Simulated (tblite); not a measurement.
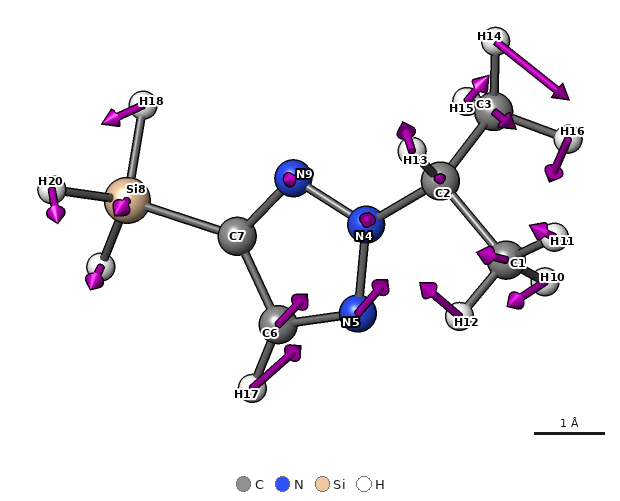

This is a relaxation of C₅H₁₁N₃Si. The starting structure is drawn; purple arrows show the displacements, at their true length. The two geometries are superimposed by the best rigid fit.

A ball-and-stick model, seen at a tilt.

Method: GFN2-xTB geometry optimisation, gas phase (tblite 0.8.0). 

### What happened in the run?

After 175 geometry steps the energy has fallen by 16.8 kcal/mol. The largest move after the best rigid fit is that of an H atom, 1.37 Å. By element the largest moves are H 1.37 Å, N 0.97 Å, C 0.88 Å, Si 0.45 Å. Some distances before and after: C–H 1.140 → 1.087 Å, C–H 1.117 → 1.088 Å, C–N 1.349 → 1.322 Å, N–N 1.334 → 1.311 Å. Among the angles between lasting bonds that change: N–N–N 107.6° → 114.9°, C–N–N 128.9° → 122.5°, C–C–H 104.9° → 110.5°. Among other motions, torsion angles change about C–C by about 60°, C–N by about 55°, C–Si by about 30°.
